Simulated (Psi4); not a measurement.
# M06-L/6-31G(d) (spherical functions) run of C3H5Br (allyl bromide)

What is the vertical singlet–triplet gap of C3H5Br (allyl bromide) at M06-L/6-31G* (spherical functions)? 

Program for the calculation: Psi4 1.11.

7 further runs of the same task are left out: 5 that didn't finish, 2 set aside as unsound or not needed.

## 1. The structure to begin with

C3H5Br: 9 atoms, total charge 0, spin state singlet. SMILES: `C=CCBr`. The shape is that of a PBE0-D4/def2-TZVP optimisation. This is one conformer, not always the lowest.

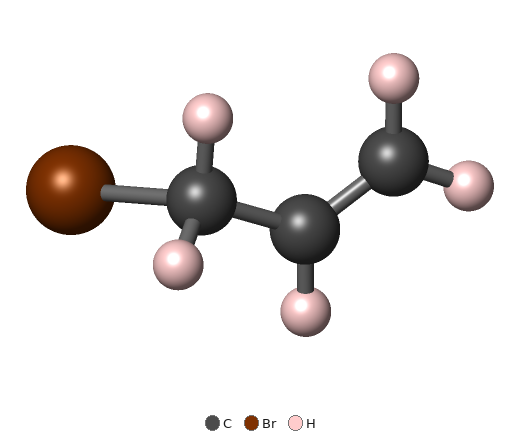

Viewed from a chosen angle; carbon dark grey, bromine brown, hydrogen pink.

## 2. A single-point energy at M06-L/6-31G(d) (spherical functions)

Contents of calc.inp:

```
memory 2200 MB

molecule mol {
  C
  C 1 r2
  C 2 r3 1 a3
  Br 3 r4 2 a4 1 d4
  H 1 r5 2 a5 3 d5
  H 1 r6 5 a6 2 d6
  H 2 r7 1 a7 5 d7
  H 3 r8 2 a8 7 d8
  H 3 r9 8 a9 2 d9

  r2 = 1.325685
  r3 = 1.478375
  a3 = 123.36732
  r4 = 1.961572
  a4 = 110.82344
  d4 = 116.3733
  r5 = 1.083298
  a5 = 121.46375
  d5 = 178.81912
  r6 = 1.085399
  a6 = 117.10331
  d6 = 179.97323
  r7 = 1.086459
  a7 = 120.31692
  d7 = -0.81512
  r8 = 1.087681
  a8 = 112.44441
  d8 = 177.51508
  r9 = 1.08873
  a9 = 110.01517
  d9 = 126.40479
  units angstrom
  symmetry c1
  no_reorient
  no_com
}

set {
  basis 6-31G*
  puream true
  e_convergence 1e-09
  d_convergence 1e-08
  scf_type pk
  dft_radial_points 99
  dft_spherical_points 590
}

energy_value, wavefunction = energy("m06-l", return_wfn=True)
oeprop(wavefunction, "LOWDIN_CHARGES", "WIBERG_LOWDIN_INDICES", "MULLIKEN_CHARGES", title="M06-L")
```

Started as:

```console
$ psi4 -n 1 calc.inp calc.out
```

calc.out:

```text
[...]
  Running in c1 symmetry.
[...]
  Nuclear repulsion =  218.624725282267804
[...]
  Multiplicity = 1
[...]
  Nalpha       = 29
  Nbeta        = 29
[...]
    Number of basis functions: 84
[...]
   @RKS iter   1: -2690.53586771356959   -1.43177e+00   1.87938e-02 ADIIS/DIIS
[...]
   @RKS iter  12: -2691.02327639046280   -7.73070e-12   9.46333e-09 DIIS
[...]
    Orbital Energies [Eh]
    ---------------------
    Doubly Occupied:
       1A   -482.096954     2A    -62.392385     3A    -56.102382
       4A    -56.098175     5A    -56.098101     6A    -10.113015
       7A    -10.075996     8A    -10.064138     9A     -8.706828
      10A     -6.480908    11A     -6.465690    12A     -6.465408
      13A     -2.530403    14A     -2.527154    15A     -2.526937
      16A     -2.515400    17A     -2.515399    18A     -0.793558
      19A     -0.725281    20A     -0.634747    21A     -0.536977
      22A     -0.453366    23A     -0.415744    24A     -0.389302
      25A     -0.354922    26A     -0.336881    27A     -0.257509
      28A     -0.246590    29A     -0.241331
[...]
  @RKS Final Energy: -2691.02327639046280
   => Energetics <=
    Nuclear Repulsion Energy =            218.6247252822678035
    One-Electron Energy =               -4173.6345437566642431
    Two-Electron Energy =                1373.3419739880819179
    DFT Exchange-Correlation Energy =    -109.3554319041481904
    Empirical Dispersion Energy =           0.0000000000000000
    VV10 Nonlocal Energy =                  0.0000000000000000
    Total Energy =                      -2691.0232763904627973
[...]
 Multipole Moments:
 ------------------------------------------------------------------------------------
     Multipole            Electronic (a.u.)      Nuclear  (a.u.)        Total (a.u.)
 ------------------------------------------------------------------------------------
 L = 1.  Multiply by 2.5417464519 to convert [e a0] to [Debye]
 Dipole X            :          9.9916528          -10.6196639           -0.6280111
 Dipole Y            :         -5.2216170            5.3340490            0.1124321
 Dipole Z            :         12.3847635          -12.8258950           -0.4411315
 Magnitude           :                                                    0.7756519
[...]
  Mulliken Charges: (a.u.)
   Center  Symbol    Alpha    Beta     Spin     Total
       1     C     3.19815  3.19815  0.00000 -0.39630
       2     C     3.02532  3.02532  0.00000 -0.05064
       3     C     3.23631  3.23631  0.00000 -0.47261
       4    BR    17.53330 17.53330  0.00000 -0.06661
       5     H     0.40703  0.40703  0.00000  0.18595
       6     H     0.41262  0.41262  0.00000  0.17476
       7     H     0.40927  0.40927  0.00000  0.18145
       8     H     0.39138  0.39138  0.00000  0.21723
       9     H     0.38662  0.38662  0.00000  0.22677
   Total alpha = 29.00000, Total beta = 29.00000, Total charge = -0.00000
[...]
```

Run time: 55 s. Hardware: 1 thread of Intel Xeon Platinum 8259CL at 2.50GHz (Skylake/Cascade Lake), shared host; peak memory 1.5 GiB.

## 3. The triplet, same level

Contents of calc.in:

```
memory 2.2 GB

molecule {
  0 3
  C     -0.305200     1.320240    -0.458070
  C      0.342750     0.164230    -0.422840
  C      0.141850    -0.848590     0.635190
  Br    -0.595010    -2.504330    -0.115360
  H     -0.120070     2.048660    -1.238240
  H     -1.044080     1.578130     0.294020
  H      1.069630    -0.080720    -1.192280
  H     -0.565270    -0.521580     1.394200
  H      1.075430    -1.156050     1.103410
  symmetry c1
  no_reorient
  no_com
}

set basis 6-31G*
set reference uks
set puream true
set e_convergence 1e-09
set d_convergence 1e-08
set scf_type pk
set dft_radial_points 99
set dft_spherical_points 590
set maxiter 100

result, w = energy('m06-l', return_wfn=True)
```

Started as:

```console
$ psi4 -n 1 calc.in calc.out
```

calc.out:

```text
[...]
  Running in c1 symmetry.
[...]
  Nuclear repulsion =  218.624762310607196
[...]
  Multiplicity = 3
[...]
  Nalpha       = 30
  Nbeta        = 28
[...]
    Number of basis functions: 84
[...]
   @UKS iter   1: -2690.12854355132367   -1.02445e+00   1.95674e-02 ADIIS/DIIS
[...]
   @UKS iter  17: -2690.86909453638418   -4.54747e-12   5.23545e-09 DIIS
[...]
   @S^2 Observed:                2.011546948E+00
[...]
    Orbital Energies [Eh]
    ---------------------
    Alpha Occupied:
       1A   -482.089862     2A    -62.385199     3A    -56.095382
       4A    -56.091336     5A    -56.090969     6A    -10.103816
       7A    -10.083160     8A    -10.074944     9A     -8.699920
      10A     -6.473616    11A     -6.459559    12A     -6.458431
      13A     -2.523624    14A     -2.520679    15A     -2.519830
      16A     -2.509097    17A     -2.509079    18A     -0.813484
      19A     -0.743993    20A     -0.642033    21A     -0.553122
      22A     -0.465522    23A     -0.425038    24A     -0.400716
      25A     -0.363526    26A     -0.345005    27A     -0.306255
      28A     -0.247452    29A     -0.243470    30A     -0.093500
    Alpha Virtual:
[...]
  @UKS Final Energy: -2690.86909453638418
   => Energetics <=
    Nuclear Repulsion Energy =            218.6247623106071956
    One-Electron Energy =               -4173.5805800796651965
    Two-Electron Energy =                1373.5009884022911137
    DFT Exchange-Correlation Energy =    -109.4142651696173516
    Empirical Dispersion Energy =           0.0000000000000000
    VV10 Nonlocal Energy =                  0.0000000000000000
    Total Energy =                      -2690.8690945363841820
[...]
 Multipole Moments:
 ------------------------------------------------------------------------------------
     Multipole            Electronic (a.u.)      Nuclear  (a.u.)        Total (a.u.)
 ------------------------------------------------------------------------------------
 L = 1.  Multiply by 2.5417464519 to convert [e a0] to [Debye]
 Dipole X            :         36.8830998          -36.5346610            0.3484388
 Dipole Y            :        155.8088391         -154.8967498            0.9120893
 Dipole Z            :          9.9134757           -9.7336202            0.1798554
 Magnitude           :                                                    0.9928064
[...]
```

Run time: 86 s. Hardware: 1 thread of Intel Xeon Platinum 8259CL at 2.50GHz (Skylake/Cascade Lake), shared host; peak memory 1.5 GiB.

## 4. Summary of results

Level: M06-L/6-31G* (spherical functions).

| quantity | value |
| --- | --- |
| singlet: total energy | -2691.02328 Eh |
| singlet: dipole moment | 1.97 D |
| singlet: HOMO energy | -6.57 eV |
| singlet: LUMO energy | -1.23 eV |
| singlet: HOMO–LUMO gap | 5.33 eV |
| triplet: total energy | -2690.86909 Eh |
| triplet: dipole moment | 2.52 D |
| triplet: HOMO energy (highest over α and β) | -2.54 eV |
| triplet: ⟨S²⟩ | 2.012 |
| vertical energy of the triplet above the singlet | 4.196 eV |

In words: At this shape the triplet lies 4.20 eV (405 kJ/mol) above the singlet. Mulliken charges (singlet) run from -0.47 on C3 to +0.23 on H9.
